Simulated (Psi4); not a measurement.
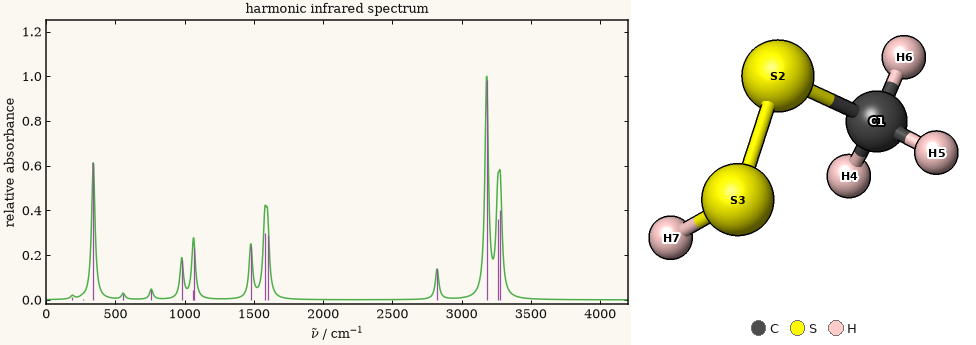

Infrared spectrum of CH₄S₂, SMILES CSS. Unscaled harmonic wavenumbers and double-harmonic intensities, HF/def2-TZVP, Psi4, at a geometry relaxed at this level, isolated molecule. Lorentzian lines of 30 cm⁻¹ full width. Close modes add up in the curve.

Q: Which lines are the most intense?

A: 3181.1 cm⁻¹ (27.3 km/mol), 340.5 cm⁻¹ (17.0 km/mol) and 3280.1 cm⁻¹ (11.2 km/mol).

Q: List the modes.

A:
| cm⁻¹ | km/mol |
| --- | --- |
| 189.8 | 0.4 |
| 262.8 | 0.1 |
| 340.5 | 17.0 |
| 556.7 | 0.7 |
| 759.2 | 1.3 |
| 978.7 | 5.0 |
| 1058.5 | 1.3 |
| 1065.6 | 6.5 |
| 1477.7 | 6.6 |
| 1579.0 | 8.3 |
| 1598.8 | 8.0 |
| 2823.0 | 3.8 |
| 3181.1 | 27.3 |
| 3261.3 | 10.0 |
| 3280.1 | 11.2 |

Known limits of this run: Hartree-Fock puts harmonic wavenumbers well above measured bands, often by about a tenth and by far more where static correlation matters.

The Psi4 run behind this (7 atoms in its input) needed 2.1 min (wall time) on one thread of AMD EPYC 7B13 (Zen 3). The host was shared with other jobs.
